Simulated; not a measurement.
GaSiH₅Cl₂O: molecular dynamics (part 1 of 5)

The run: molecular dynamics of GaSiH₅Cl₂O. Method and program: RKS BLYP-D4/def2-SVP.

It belongs to a series of runs on one base structure; here: dynamics from the highest image of the converged band. Figures and captions count atoms from 1; the log counts them from 0 in places.

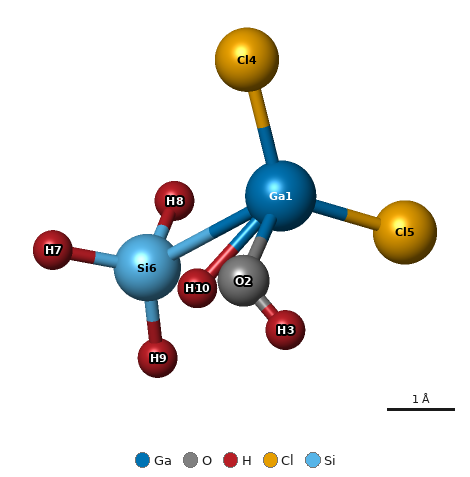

Fig. 1: The structure as given in the input (ball-and-stick view, seen at a tilt; atoms are numbered from 1 in the order of the input). Sticks mark near contacts. Bond lengths as drawn: Cl–Ga 2.17 to 2.18 Å, Ga–H 1.89 Å, Ga–O 1.95 Å, Ga–Si 2.71 Å, H–O 0.98 Å and H–Si 1.50 Å.

Input file:
```yaml
crystal:
  periodic: [false, false, false]
  atoms:
    - { symbol: Ga, position_ang: [0.129448, 0.186637, 0.02868] }
    - { symbol: O, position_ang: [-0.020625, -0.381001, 1.88892] }
    - { symbol: H, position_ang: [-0.942127, -0.598706, 2.15381] }
    - { symbol: Cl, position_ang: [1.956282, -0.45396, -0.945938] }
    - { symbol: Cl, position_ang: [-1.788027, 0.228055, -1.000869] }
    - { symbol: Si, position_ang: [0.54099, 2.642865, 1.097788] }
    - { symbol: H, position_ang: [1.820802, 2.947091, 1.816017] }
    - { symbol: H, position_ang: [0.688832, 3.077695, -0.33481] }
    - { symbol: H, position_ang: [-0.605278, 3.409515, 1.688726] }
    - { symbol: H, position_ang: [0.149305, 0.970208, 1.746775] }
basis:
  gaussian: { orbitals: def2-SVP }
hamiltonian:
  xc: blyp
  dispersion: d4
md:
  timestep: 0.5
  n_steps: 200
  ensemble: nve
  temperature: 300.0
  initial_velocities: maxwell_boltzmann
  seed: 10906
```

Machine: 4 threads of Arm Neoverse V1, 24 GiB of memory available, shared host.

Launch command:
```bash
dft run input.yaml --threads 4 --pin off --max-ram 5120MiB --backend cpu --events-out ev --progress --plain --runs-dir out
```

Log:
```
Engine: dft, aarch64-unknown-linux-gnu
Functional definition: BLYP
  parameter beta = 0.0042
  parameter a = 0.04918
  parameter b = 0.132
  parameter c = 0.2533
  parameter d = 0.349
  exchange = b88_x(beta = beta)
  correlation = lyp_c(a = a, b = b, c = c, d = d)
1374 factors; their error is unknown
mean field evaluation 1: about -87405.9529 eV, gradient 6.7e1 eV
mean field evaluation 2: about -87330.4036 eV, gradient 1.8e2 eV
mean field evaluation 4: about -87412.9284 eV, gradient 2.0e1 eV
mean field evaluation 8: about -87413.7176 eV, gradient 1.4e-1 eV
mean field evaluation 16: about -87413.6343 eV, gradient 1.6e-3 eV
mean field -87413.63432184 eV, -3212.3918102380 hartree, gradient 3.4e-5 eV, S^2 0.000000; 0 other end points of the search recorded, 0 dependent functions left out
the calculation of the forces begins
reference -87413.63470114 eV, -3212.3918241772 hartree; 46, 46 occupied and 79, 79 virtual orbitals, 1374 factors
md step     0: t =     0.00 fs  T =   300.0 K  F+E_penalty+E_count = -87414.24466278 eV  E_kin = 0.310224 eV  conserved = -87413.93443878 eV  (30 SCF iters)
these checks for a lower state are left out or cut short: starts, cluster_reference, orbital_swaps, neighbouring_geometries, increment
1374 factors; their error is unknown
mean field -87413.63102331 eV, -3212.3916890195 hartree, gradient 1.1e-5 eV, S^2 0.000000; 0 other end points of the search recorded, 0 dependent functions left out
the calculation of the forces begins
reference -87413.63140242 eV, -3212.3917029513 hartree; 46, 46 occupied and 79, 79 virtual orbitals, 1374 factors
md step     1: t =     0.50 fs  T =   296.2 K  F+E_penalty+E_count = -87414.24070635 eV  E_kin = 0.306341 eV  conserved = -87413.93436547 eV  (32 SCF iters, 3 dispersion substeps)
[... from here on the SCF iterations and repeated set-up lines of each step are left out, up to the last step ...]
md step     2: t =     1.00 fs  T =   286.2 K  F+E_penalty+E_count = -87414.23007796 eV  E_kin = 0.295958 eV  conserved = -87413.93411963 eV  (32 SCF iters, 3 dispersion substeps)
md step     3: t =     1.50 fs  T =   273.5 K  F+E_penalty+E_count = -87414.21664862 eV  E_kin = 0.282847 eV  conserved = -87413.93380130 eV  (32 SCF iters, 3 dispersion substeps)
md step     4: t =     2.00 fs  T =   262.8 K  F+E_penalty+E_count = -87414.20533505 eV  E_kin = 0.271767 eV  conserved = -87413.93356846 eV  (32 SCF iters, 3 dispersion substeps)
md step     5: t =     2.50 fs  T =   257.4 K  F+E_penalty+E_count = -87414.19972447 eV  E_kin = 0.266191 eV  conserved = -87413.93353323 eV  (32 SCF iters, 3 dispersion substeps)
md step     6: t =     3.00 fs  T =   257.9 K  F+E_penalty+E_count = -87414.20040204 eV  E_kin = 0.266723 eV  conserved = -87413.93367937 eV  (32 SCF iters, 3 dispersion substeps)
md step     7: t =     3.50 fs  T =   262.4 K  F+E_penalty+E_count = -87414.20517407 eV  E_kin = 0.271291 eV  conserved = -87413.93388258 eV  (32 SCF iters, 3 dispersion substeps)
md step     8: t =     4.00 fs  T =   267.8 K  F+E_penalty+E_count = -87414.21091404 eV  E_kin = 0.276905 eV  conserved = -87413.93400921 eV  (32 SCF iters, 3 dispersion substeps)
md step     9: t =     4.50 fs  T =   272.3 K  F+E_penalty+E_count = -87414.21559983 eV  E_kin = 0.281602 eV  conserved = -87413.93399746 eV  (32 SCF iters, 3 dispersion substeps)
md step    10: t =     5.00 fs  T =   276.0 K  F+E_penalty+E_count = -87414.21931427 eV  E_kin = 0.285446 eV  conserved = -87413.93386812 eV  (32 SCF iters, 3 dispersion substeps)
md step    11: t =     5.50 fs  T =   280.7 K  F+E_penalty+E_count = -87414.22399979 eV  E_kin = 0.290315 eV  conserved = -87413.93368528 eV  (32 SCF iters, 3 dispersion substeps)
md step    12: t =     6.00 fs  T =   289.1 K  F+E_penalty+E_count = -87414.23250615 eV  E_kin = 0.298990 eV  conserved = -87413.93351643 eV  (32 SCF iters, 3 dispersion substeps)
md step    13: t =     6.50 fs  T =   303.8 K  F+E_penalty+E_count = -87414.24754145 eV  E_kin = 0.314130 eV  conserved = -87413.93341171 eV  (30 SCF iters, 3 dispersion substeps)
md step    14: t =     7.00 fs  T =   326.3 K  F+E_penalty+E_count = -87414.27086017 eV  E_kin = 0.337458 eV  conserved = -87413.93340223 eV  (31 SCF iters, 3 dispersion substeps)
md step    15: t =     7.50 fs  T =   357.1 K  F+E_penalty+E_count = -87414.30274974 eV  E_kin = 0.369240 eV  conserved = -87413.93350933 eV  (31 SCF iters, 3 dispersion substeps)
md step    16: t =     8.00 fs  T =   394.5 K  F+E_penalty+E_count = -87414.34173338 eV  E_kin = 0.407985 eV  conserved = -87413.93374818 eV  (31 SCF iters, 3 dispersion substeps)
md step    17: t =     8.50 fs  T =   435.4 K  F+E_penalty+E_count = -87414.38441808 eV  E_kin = 0.450287 eV  conserved = -87413.93413106 eV  (31 SCF iters, 3 dispersion substeps)
md step    18: t =     9.00 fs  T =   474.6 K  F+E_penalty+E_count = -87414.42546329 eV  E_kin = 0.490798 eV  conserved = -87413.93466506 eV  (31 SCF iters, 3 dispersion substeps)
md step    19: t =     9.50 fs  T =   505.2 K  F+E_penalty+E_count = -87414.45774957 eV  E_kin = 0.522424 eV  conserved = -87413.93532572 eV  (30 SCF iters, 3 dispersion substeps)
md step    20: t =    10.00 fs  T =   519.4 K  F+E_penalty+E_count = -87414.47310588 eV  E_kin = 0.537118 eV  conserved = -87413.93598742 eV  (30 SCF iters, 3 dispersion substeps)
md step    21: t =    10.50 fs  T =   510.8 K  F+E_penalty+E_count = -87414.46452904 eV  E_kin = 0.528214 eV  conserved = -87413.93631519 eV  (29 SCF iters, 3 dispersion substeps)
md step    22: t =    11.00 fs  T =   479.1 K  F+E_penalty+E_count = -87414.43120651 eV  E_kin = 0.495436 eV  conserved = -87413.93577004 eV  (29 SCF iters, 3 dispersion substeps)
md step    23: t =    11.50 fs  T =   436.8 K  F+E_penalty+E_count = -87414.38571355 eV  E_kin = 0.451655 eV  conserved = -87413.93405890 eV  (29 SCF iters, 3 dispersion substeps)
md step    24: t =    12.00 fs  T =   410.5 K  F+E_penalty+E_count = -87414.35649005 eV  E_kin = 0.424489 eV  conserved = -87413.93200061 eV  (29 SCF iters, 3 dispersion substeps)
md step    25: t =    12.50 fs  T =   428.5 K  F+E_penalty+E_count = -87414.37451124 eV  E_kin = 0.443070 eV  conserved = -87413.93144157 eV  (30 SCF iters, 3 dispersion substeps)
md step    26: t =    13.00 fs  T =   497.2 K  F+E_penalty+E_count = -87414.44737958 eV  E_kin = 0.514128 eV  conserved = -87413.93325112 eV  (29 SCF iters, 3 dispersion substeps)
md step    27: t =    13.50 fs  T =   591.9 K  F+E_penalty+E_count = -87414.54804727 eV  E_kin = 0.612025 eV  conserved = -87413.93602220 eV  (29 SCF iters, 3 dispersion substeps)
md step    28: t =    14.00 fs  T =   673.8 K  F+E_penalty+E_count = -87414.63451870 eV  E_kin = 0.696743 eV  conserved = -87413.93777567 eV  (30 SCF iters, 3 dispersion substeps)
md step    29: t =    14.50 fs  T =   716.0 K  F+E_penalty+E_count = -87414.67825918 eV  E_kin = 0.740369 eV  conserved = -87413.93789015 eV  (30 SCF iters, 3 dispersion substeps)
md step    30: t =    15.00 fs  T =   713.5 K  F+E_penalty+E_count = -87414.67470288 eV  E_kin = 0.737769 eV  conserved = -87413.93693370 eV  (30 SCF iters, 3 dispersion substeps)
md step    31: t =    15.50 fs  T =   677.5 K  F+E_penalty+E_count = -87414.63627336 eV  E_kin = 0.700608 eV  conserved = -87413.93566509 eV  (30 SCF iters, 3 dispersion substeps)
md step    32: t =    16.00 fs  T =   625.5 K  F+E_penalty+E_count = -87414.58135681 eV  E_kin = 0.646817 eV  conserved = -87413.93454010 eV  (30 SCF iters, 3 dispersion substeps)
md step    33: t =    16.50 fs  T =   573.7 K  F+E_penalty+E_count = -87414.52701279 eV  E_kin = 0.593294 eV  conserved = -87413.93371919 eV  (29 SCF iters, 3 dispersion substeps)
md step    34: t =    17.00 fs  T =   534.6 K  F+E_penalty+E_count = -87414.48603320 eV  E_kin = 0.552828 eV  conserved = -87413.93320497 eV  (30 SCF iters, 3 dispersion substeps)
md step    35: t =    17.50 fs  T =   516.0 K  F+E_penalty+E_count = -87414.46656855 eV  E_kin = 0.533622 eV  conserved = -87413.93294668 eV  (31 SCF iters, 3 dispersion substeps)
md step    36: t =    18.00 fs  T =   522.1 K  F+E_penalty+E_count = -87414.47276178 eV  E_kin = 0.539862 eV  conserved = -87413.93290007 eV  (30 SCF iters, 3 dispersion substeps)
md step    37: t =    18.50 fs  T =   553.5 K  F+E_penalty+E_count = -87414.50542778 eV  E_kin = 0.572369 eV  conserved = -87413.93305902 eV  (30 SCF iters, 3 dispersion substeps)
md step    38: t =    19.00 fs  T =   608.0 K  F+E_penalty+E_count = -87414.56215486 eV  E_kin = 0.628671 eV  conserved = -87413.93348343 eV  (29 SCF iters, 3 dispersion substeps)
md step    39: t =    19.50 fs  T =   679.0 K  F+E_penalty+E_count = -87414.63642333 eV  E_kin = 0.702115 eV  conserved = -87413.93430812 eV  (30 SCF iters, 3 dispersion substeps)
md step    40: t =    20.00 fs  T =   754.4 K  F+E_penalty+E_count = -87414.71576552 eV  E_kin = 0.780086 eV  conserved = -87413.93567974 eV  (30 SCF iters, 3 dispersion substeps)
md step    41: t =    20.50 fs  T =   814.9 K  F+E_penalty+E_count = -87414.78014547 eV  E_kin = 0.842629 eV  conserved = -87413.93751673 eV  (30 SCF iters, 3 dispersion substeps)
md step    42: t =    21.00 fs  T =   836.7 K  F+E_penalty+E_count = -87414.80426686 eV  E_kin = 0.865201 eV  conserved = -87413.93906565 eV  (30 SCF iters, 3 dispersion substeps)
md step    43: t =    21.50 fs  T =   803.8 K  F+E_penalty+E_count = -87414.76988505 eV  E_kin = 0.831181 eV  conserved = -87413.93870397 eV  (30 SCF iters, 3 dispersion substeps)
md step    44: t =    22.00 fs  T =   728.9 K  F+E_penalty+E_count = -87414.68899161 eV  E_kin = 0.753741 eV  conserved = -87413.93525095 eV  (30 SCF iters, 3 dispersion substeps)
md step    45: t =    22.50 fs  T =   663.4 K  F+E_penalty+E_count = -87414.61688431 eV  E_kin = 0.686056 eV  conserved = -87413.93082819 eV  (30 SCF iters, 3 dispersion substeps)
md step    46: t =    23.00 fs  T =   665.3 K  F+E_penalty+E_count = -87414.61824078 eV  E_kin = 0.688010 eV  conserved = -87413.93023090 eV  (29 SCF iters, 3 dispersion substeps)
md step    47: t =    23.50 fs  T =   741.8 K  F+E_penalty+E_count = -87414.70135217 eV  E_kin = 0.767036 eV  conserved = -87413.93431607 eV  (30 SCF iters, 3 dispersion substeps)
md step    48: t =    24.00 fs  T =   839.7 K  F+E_penalty+E_count = -87414.80685688 eV  E_kin = 0.868272 eV  conserved = -87413.93858501 eV  (30 SCF iters, 3 dispersion substeps)
md step    49: t =    24.50 fs  T =   898.3 K  F+E_penalty+E_count = -87414.86865997 eV  E_kin = 0.928874 eV  conserved = -87413.93978576 eV  (30 SCF iters, 3 dispersion substeps)
md step    50: t =    25.00 fs  T =   893.8 K  F+E_penalty+E_count = -87414.86270956 eV  E_kin = 0.924262 eV  conserved = -87413.93844714 eV  (30 SCF iters, 3 dispersion substeps)
md step    51: t =    25.50 fs  T =   839.1 K  F+E_penalty+E_count = -87414.80400463 eV  E_kin = 0.867698 eV  conserved = -87413.93630630 eV  (30 SCF iters, 3 dispersion substeps)
md step    52: t =    26.00 fs  T =   762.1 K  F+E_penalty+E_count = -87414.72253770 eV  E_kin = 0.788086 eV  conserved = -87413.93445137 eV  (30 SCF iters, 3 dispersion substeps)
md step    53: t =    26.50 fs  T =   689.4 K  F+E_penalty+E_count = -87414.64612847 eV  E_kin = 0.712921 eV  conserved = -87413.93320739 eV  (30 SCF iters, 3 dispersion substeps)
md step    54: t =    27.00 fs  T =   639.9 K  F+E_penalty+E_count = -87414.59421840 eV  E_kin = 0.661685 eV  conserved = -87413.93253360 eV  (30 SCF iters, 3 dispersion substeps)
md step    55: t =    27.50 fs  T =   624.1 K  F+E_penalty+E_count = -87414.57764579 eV  E_kin = 0.645336 eV  conserved = -87413.93230945 eV  (30 SCF iters, 3 dispersion substeps)
md step    56: t =    28.00 fs  T =   645.6 K  F+E_penalty+E_count = -87414.60009783 eV  E_kin = 0.667627 eV  conserved = -87413.93247049 eV  (31 SCF iters, 3 dispersion substeps)
md step    57: t =    28.50 fs  T =   702.0 K  F+E_penalty+E_count = -87414.65899288 eV  E_kin = 0.725936 eV  conserved = -87413.93305704 eV  (31 SCF iters, 3 dispersion substeps)
md step    58: t =    29.00 fs  T =   784.0 K  F+E_penalty+E_count = -87414.74492129 eV  E_kin = 0.810715 eV  conserved = -87413.93420616 eV  (31 SCF iters, 3 dispersion substeps)
md step    59: t =    29.50 fs  T =   874.1 K  F+E_penalty+E_count = -87414.83989038 eV  E_kin = 0.903845 eV  conserved = -87413.93604493 eV  (30 SCF iters, 3 dispersion substeps)
md step    60: t =    30.00 fs  T =   945.7 K  F+E_penalty+E_count = -87414.91627622 eV  E_kin = 0.977891 eV  conserved = -87413.93838473 eV  (29 SCF iters, 3 dispersion substeps)
md step    61: t =    30.50 fs  T =   968.0 K  F+E_penalty+E_count = -87414.94119542 eV  E_kin = 1.000988 eV  conserved = -87413.94020716 eV  (30 SCF iters, 3 dispersion substeps)
md step    62: t =    31.00 fs  T =   922.3 K  F+E_penalty+E_count = -87414.89322626 eV  E_kin = 0.953721 eV  conserved = -87413.93950502 eV  (30 SCF iters, 3 dispersion substeps)
md step    63: t =    31.50 fs  T =   827.8 K  F+E_penalty+E_count = -87414.79106062 eV  E_kin = 0.856005 eV  conserved = -87413.93505579 eV  (30 SCF iters, 3 dispersion substeps)
md step    64: t =    32.00 fs  T =   750.3 K  F+E_penalty+E_count = -87414.70579636 eV  E_kin = 0.775856 eV  conserved = -87413.92994006 eV  (31 SCF iters, 3 dispersion substeps)
md step    65: t =    32.50 fs  T =   756.8 K  F+E_penalty+E_count = -87414.71250330 eV  E_kin = 0.782568 eV  conserved = -87413.92993531 eV  (30 SCF iters, 3 dispersion substeps)
md step    66: t =    33.00 fs  T =   847.3 K  F+E_penalty+E_count = -87414.81120060 eV  E_kin = 0.876144 eV  conserved = -87413.93505617 eV  (30 SCF iters, 3 dispersion substeps)
md step    67: t =    33.50 fs  T =   954.6 K  F+E_penalty+E_count = -87414.92663892 eV  E_kin = 0.987112 eV  conserved = -87413.93952717 eV  (30 SCF iters, 3 dispersion substeps)
md step    68: t =    34.00 fs  T =  1012.5 K  F+E_penalty+E_count = -87414.98725209 eV  E_kin = 1.047010 eV  conserved = -87413.94024199 eV  (29 SCF iters, 3 dispersion substeps)
md step    69: t =    34.50 fs  T =  1001.5 K  F+E_penalty+E_count = -87414.97402363 eV  E_kin = 1.035631 eV  conserved = -87413.93839307 eV  (30 SCF iters, 3 dispersion substeps)
md step    70: t =    35.00 fs  T =   940.7 K  F+E_penalty+E_count = -87414.90869815 eV  E_kin = 0.972717 eV  conserved = -87413.93598103 eV  (30 SCF iters, 3 dispersion substeps)
md step    71: t =    35.50 fs  T =   861.8 K  F+E_penalty+E_count = -87414.82524786 eV  E_kin = 0.891199 eV  conserved = -87413.93404859 eV  (30 SCF iters, 3 dispersion substeps)
md step    72: t =    36.00 fs  T =   792.9 K  F+E_penalty+E_count = -87414.75276013 eV  E_kin = 0.819933 eV  conserved = -87413.93282742 eV  (30 SCF iters, 3 dispersion substeps)
md step    73: t =    36.50 fs  T =   752.5 K  F+E_penalty+E_count = -87414.71039521 eV  E_kin = 0.778170 eV  conserved = -87413.93222504 eV  (30 SCF iters, 3 dispersion substeps)
md step    74: t =    37.00 fs  T =   750.2 K  F+E_penalty+E_count = -87414.70787455 eV  E_kin = 0.775757 eV  conserved = -87413.93211790 eV  (31 SCF iters, 3 dispersion substeps)
md step    75: t =    37.50 fs  T =   787.7 K  F+E_penalty+E_count = -87414.74697686 eV  E_kin = 0.814509 eV  conserved = -87413.93246761 eV  (31 SCF iters, 3 dispersion substeps)
md step    76: t =    38.00 fs  T =   859.4 K  F+E_penalty+E_count = -87414.82204696 eV  E_kin = 0.888700 eV  conserved = -87413.93334683 eV  (31 SCF iters, 3 dispersion substeps)
md step    77: t =    38.50 fs  T =   951.7 K  F+E_penalty+E_count = -87414.91906334 eV  E_kin = 0.984170 eV  conserved = -87413.93489289 eV  (31 SCF iters, 3 dispersion substeps)
md step    78: t =    39.00 fs  T =  1041.5 K  F+E_penalty+E_count = -87415.01413020 eV  E_kin = 1.076997 eV  conserved = -87413.93713358 eV  (30 SCF iters, 3 dispersion substeps)
md step    79: t =    39.50 fs  T =  1097.3 K  F+E_penalty+E_count = -87415.07428012 eV  E_kin = 1.134691 eV  conserved = -87413.93958926 eV  (30 SCF iters, 3 dispersion substeps)
md step    80: t =    40.00 fs  T =  1088.7 K  F+E_penalty+E_count = -87415.06653092 eV  E_kin = 1.125784 eV  conserved = -87413.94074714 eV  (29 SCF iters, 3 dispersion substeps)
md step    81: t =    40.50 fs  T =  1008.7 K  F+E_penalty+E_count = -87414.98150035 eV  E_kin = 1.043082 eV  conserved = -87413.93841820 eV  (30 SCF iters, 3 dispersion substeps)
md step    82: t =    41.00 fs  T =   899.3 K  F+E_penalty+E_count = -87414.86264519 eV  E_kin = 0.929964 eV  conserved = -87413.93268150 eV  (30 SCF iters, 3 dispersion substeps)
md step    83: t =    41.50 fs  T =   840.8 K  F+E_penalty+E_count = -87414.79823553 eV  E_kin = 0.869483 eV  conserved = -87413.92875297 eV  (31 SCF iters, 3 dispersion substeps)
md step    84: t =    42.00 fs  T =   883.8 K  F+E_penalty+E_count = -87414.84528184 eV  E_kin = 0.913874 eV  conserved = -87413.93140818 eV  (31 SCF iters, 3 dispersion substeps)
md step    85: t =    42.50 fs  T =   994.4 K  F+E_penalty+E_count = -87414.96556271 eV  E_kin = 1.028278 eV  conserved = -87413.93728448 eV  (31 SCF iters, 3 dispersion substeps)
md step    86: t =    43.00 fs  T =  1092.7 K  F+E_penalty+E_count = -87415.07033392 eV  E_kin = 1.129889 eV  conserved = -87413.94044508 eV  (30 SCF iters, 3 dispersion substeps)
md step    87: t =    43.50 fs  T =  1126.4 K  F+E_penalty+E_count = -87415.10455417 eV  E_kin = 1.164745 eV  conserved = -87413.93980893 eV  (30 SCF iters, 3 dispersion substeps)
md step    88: t =    44.00 fs  T =  1094.5 K  F+E_penalty+E_count = -87415.06919032 eV  E_kin = 1.131752 eV  conserved = -87413.93743872 eV  (30 SCF iters, 3 dispersion substeps)
md step    89: t =    44.50 fs  T =  1025.1 K  F+E_penalty+E_count = -87414.99507609 eV  E_kin = 1.059984 eV  conserved = -87413.93509174 eV  (30 SCF iters, 3 dispersion substeps)
md step    90: t =    45.00 fs  T =   950.4 K  F+E_penalty+E_count = -87414.91626962 eV  E_kin = 0.982840 eV  conserved = -87413.93342974 eV  (30 SCF iters, 3 dispersion substeps)
md step    91: t =    45.50 fs  T =   895.2 K  F+E_penalty+E_count = -87414.85824112 eV  E_kin = 0.925750 eV  conserved = -87413.93249084 eV  (30 SCF iters, 3 dispersion substeps)
md step    92: t =    46.00 fs  T =   874.0 K  F+E_penalty+E_count = -87414.83590810 eV  E_kin = 0.903771 eV  conserved = -87413.93213757 eV  (30 SCF iters, 3 dispersion substeps)
md step    93: t =    46.50 fs  T =   892.3 K  F+E_penalty+E_count = -87414.85501323 eV  E_kin = 0.922740 eV  conserved = -87413.93227292 eV  (31 SCF iters, 3 dispersion substeps)
md step    94: t =    47.00 fs  T =   948.2 K  F+E_penalty+E_count = -87414.91338088 eV  E_kin = 0.980477 eV  conserved = -87413.93290409 eV  (31 SCF iters, 3 dispersion substeps)
md step    95: t =    47.50 fs  T =  1031.6 K  F+E_penalty+E_count = -87415.00084493 eV  E_kin = 1.066708 eV  conserved = -87413.93413702 eV  (30 SCF iters, 3 dispersion substeps)
md step    96: t =    48.00 fs  T =  1123.6 K  F+E_penalty+E_count = -87415.09799848 eV  E_kin = 1.161919 eV  conserved = -87413.93607975 eV  (29 SCF iters, 3 dispersion substeps)
md step    97: t =    48.50 fs  T =  1196.1 K  F+E_penalty+E_count = -87415.17547693 eV  E_kin = 1.236915 eV  conserved = -87413.93856233 eV  (29 SCF iters, 3 dispersion substeps)
md step    98: t =    49.00 fs  T =  1216.1 K  F+E_penalty+E_count = -87415.19816710 eV  E_kin = 1.257550 eV  conserved = -87413.94061736 eV  (29 SCF iters, 3 dispersion substeps)
md step    99: t =    49.50 fs  T =  1161.8 K  F+E_penalty+E_count = -87415.14154080 eV  E_kin = 1.201369 eV  conserved = -87413.94017161 eV  (29 SCF iters, 3 dispersion substeps)
md step   100: t =    50.00 fs  T =  1050.4 K  F+E_penalty+E_count = -87415.02181078 eV  E_kin = 1.086186 eV  conserved = -87413.93562493 eV  (29 SCF iters, 3 dispersion substeps)
md step   101: t =    50.50 fs  T =   951.3 K  F+E_penalty+E_count = -87414.91347565 eV  E_kin = 0.983699 eV  conserved = -87413.92977629 eV  (30 SCF iters, 3 dispersion substeps)
```

Time and hardware: the BLYP-D4/def2-SVP dynamics run behind this (10 atoms in its input) needed 5.3 min (wall time) on 4 threads of Arm Neoverse V1. The machine was shared with other jobs. The program was a development build.
